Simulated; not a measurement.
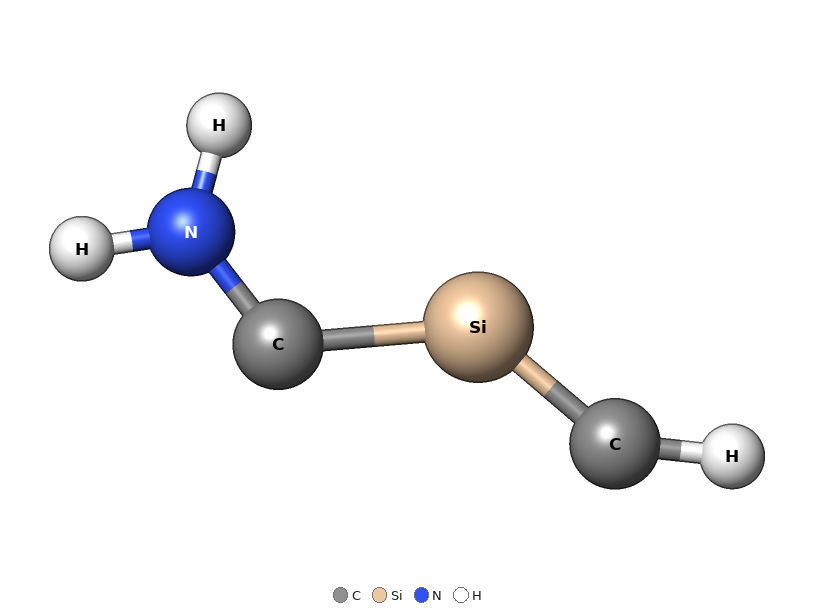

Computed geometry: PBE0-D4/def2-TZVP optimisation. No frequency run is at hand to confirm it as a minimum. Level of theory: RKS PBE0-D4/def2-TZVPP.

Question: Estimate the HOMO energy (Kohn–Sham orbital).

Answer: −5.85 eV.

Question: Estimate the HOMO–LUMO gap.

Answer: 3.48 eV.

Question: What is the dispersion correction?

Answer: −10.9 kJ/mol.

Run time: the PBE0-D4/def2-TZVPP run behind this (7 atoms in its input) took 2.4 s (wall time) on 2 threads of Arm Neoverse V2. The host was shared with other jobs. The program was a development build.
